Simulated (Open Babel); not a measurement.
# Run report: C₄H₉Al, geometry relaxation

The run: geometry relaxation of C₄H₉Al, SMILES [AlH2][CH]1CCC1. Method and program: UFF (Open Babel 3.2.1).

The geometry comes from this level: GFN2-xTB.

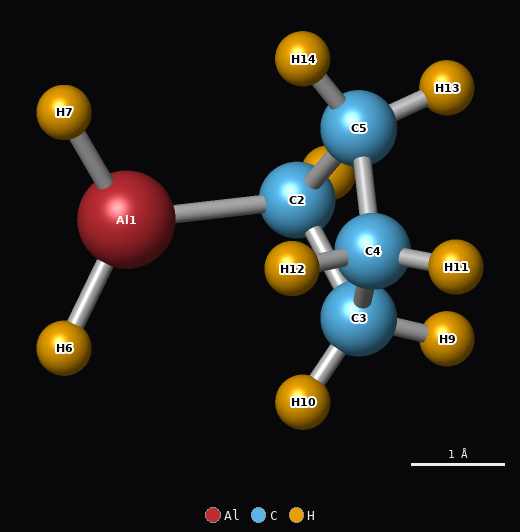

The input geometry (ball-and-stick view, seen at a tilt; atoms are numbered from 1 in the order of the input). Sticks mark near contacts. Bond lengths as drawn: Al–C 2.00 Å, Al–H 1.55 Å, C–C 1.53 to 1.55 Å and C–H 1.09 to 1.10 Å.

**The input (minimise.py)**
```python
import json, sys
from openbabel import openbabel as ob, pybel

m = next(pybel.readfile("xyz", "geom.xyz"))
start = [list(a.coords) for a in m.atoms]
symbols = [ob.GetSymbol(a.atomicnum) for a in m.atoms]
print("formula", m.formula, " perceived SMILES", m.write("can").split()[0])

ff = ob.OBForceField.FindForceField("UFF")
if not ff.Setup(m.OBMol):
    sys.exit("force field parameters are missing for this molecule")
unit = ff.GetUnit()
to_kcal = 1.0 if unit.startswith("kcal") else 1 / 4.184
e0 = ff.Energy()
print(f"start energy {e0:.5f} {unit}")
ff.FastRotorSearch()
print(f"after the rotor search {ff.Energy():.5f} {unit}")
path = []
ff.ConjugateGradientsInitialize(5000, 0.0001)
step, going = 0, True
while going and step < 5000:
    going = ff.ConjugateGradientsTakeNSteps(50)
    step += 50
    ff.GetCoordinates(m.OBMol)
    path.append((step, ff.Energy() * to_kcal, [list(a.coords) for a in m.atoms]))
    print(f"step {step:5d}  E = {ff.Energy():12.5f} {unit}")
done = step < 5000
print("converged" if done else "step limit reached")
terms = dict(bond=ff.E_Bond(), angle=ff.E_Angle(), stretch_bend=ff.E_StrBnd(), torsion=ff.E_Torsion(), out_of_plane=ff.E_OOP(), van_der_waals=ff.E_VDW(), electrostatic=ff.E_Electrostatic())
for k, e in terms.items():
    print(f"{k:<15} {e:12.5f} {unit}")
print(f"{'total':<15} {ff.Energy():12.5f} {unit}")
print(m.write("xyz"))
out = dict(symbols=symbols, start=start, start_energy=e0 * to_kcal, energy=ff.Energy() * to_kcal, energy_term_names=list(terms), energy_terms=[e * to_kcal for e in terms.values()])
out.update(final=[list(a.coords) for a in m.atoms], path=path, success=done)
json.dump(out, open("results.json", "w"))
```

**File geom.xyz**
```
14

Al     0.060320     1.862610    -0.460230
C     -0.987520     0.173640    -0.220210
C     -0.417510    -0.324970     1.132200
C      0.781740    -0.867340     0.359030
C     -0.050740    -0.843620    -0.920300
H      0.344790     2.784710     0.755330
H      0.800480     2.139040    -1.796070
H     -2.054470    -0.021120    -0.361620
H     -1.013890    -1.114000     1.588540
H     -0.195130     0.435760     1.891420
H      1.215560    -1.813750     0.675690
H      1.575880    -0.107410     0.308890
H     -0.528540    -1.800260    -1.127600
H      0.469040    -0.503290    -1.825070
```

Launched with:
```bash
python minimise.py
```

**Output**
```
formula C4H9Al  perceived SMILES [AlH2]C1CCC1
start energy 624.09426 kJ/mol
after the rotor search 624.09426 kJ/mol
step    50  E =    508.05995 kJ/mol
step   100  E =    507.92814 kJ/mol
step   150  E =    507.91319 kJ/mol
converged
bond                 2.82884 kJ/mol
angle              325.92122 kJ/mol
stretch_bend         0.00000 kJ/mol
torsion            162.07817 kJ/mol
out_of_plane         0.00000 kJ/mol
van_der_waals       17.08494 kJ/mol
electrostatic        0.00000 kJ/mol
total              507.91319 kJ/mol
14
geom.xyz
Al        -0.25050        2.10527       -0.57695
C         -0.89620        0.21149       -0.21396
C         -0.37186       -0.32569        1.12272
C          0.83475       -0.88929        0.37326
C         -0.01108       -0.83611       -0.89843
H          0.38976        2.72595        0.74791
H          0.83550        2.09530       -1.74786
H         -1.99072        0.13977       -0.39110
H         -1.01604       -1.18380        1.42806
H         -0.20273        0.37095        1.97144
H          1.25115       -1.86755        0.69484
H          1.62219       -0.10333        0.31544
H         -0.58872       -1.78821       -0.96474
H          0.48241       -0.59815       -1.86494
```

**Trajectory as extended XYZ (Å, eV, eV/Å), 3 frames, from step=50 to step=150**
```
14
Properties=species:S:1:pos:R:3 step=50 energy=5.26567
Al   -0.2442    2.1052   -0.5759
C    -0.8910    0.2124   -0.2126
C    -0.3699   -0.3271    1.1240
C     0.8333   -0.9013    0.3764
C    -0.0086   -0.8379   -0.8974
H     0.3720    2.7493    0.7491
H     0.8211    2.1133   -1.7655
H    -1.9846    0.1427   -0.3906
H    -1.0204   -1.1803    1.4305
H    -0.1940    0.3697    1.9715
H     1.2401   -1.8845    0.6977
H     1.6263   -0.1210    0.3207
H    -0.5917   -1.7863   -0.9692
H     0.4906   -0.5983   -1.8607
14
Properties=species:S:1:pos:R:3 step=100 energy=5.26430
Al   -0.2493    2.1055   -0.5767
C    -0.8955    0.2114   -0.2138
C    -0.3714   -0.3258    1.1230
C     0.8347   -0.8913    0.3737
C    -0.0105   -0.8364   -0.8984
H     0.3867    2.7305    0.7481
H     0.8330    2.0989   -1.7511
H    -1.9895    0.1406   -0.3912
H    -1.0166   -1.1835    1.4281
H    -0.2017    0.3703    1.9717
H     1.2491   -1.8703    0.6951
H     1.6229   -0.1063    0.3162
H    -0.5894   -1.7880   -0.9651
H     0.4834   -0.5987   -1.8645
14
Properties=species:S:1:pos:R:3 step=150 energy=5.26415
Al   -0.2505    2.1053   -0.5769
C    -0.8962    0.2115   -0.2140
C    -0.3719   -0.3257    1.1227
C     0.8347   -0.8893    0.3733
C    -0.0111   -0.8361   -0.8984
H     0.3898    2.7260    0.7479
H     0.8355    2.0953   -1.7479
H    -1.9907    0.1398   -0.3911
H    -1.0160   -1.1838    1.4281
H    -0.2027    0.3710    1.9714
H     1.2511   -1.8676    0.6948
H     1.6222   -0.1033    0.3154
H    -0.5887   -1.7882   -0.9647
H     0.4824   -0.5981   -1.8649
```

**Summary**

| quantity | value |
| --- | --- |
| outcome | converged |
| total energy | 0.193454 hartree |
| hardware | 1 thread of Intel Xeon (Sapphire Rapids), 192 GiB of memory available, shared host |
| peak memory | 0.07 GiB |

**Remarks**

Settings chosen away from the usual ones: conf; crit; every; nmax; search; search_algo; steps. The record of the run, not the program, notes: Open Babel gives every UFF torsion about a bond the whole barrier.

Timing: the Open Babel run behind this (14 atoms in its input) took 0.12 s of wall time on one thread of Intel Xeon Platinum 8488C (Sapphire Rapids). The machine was shared with other jobs.
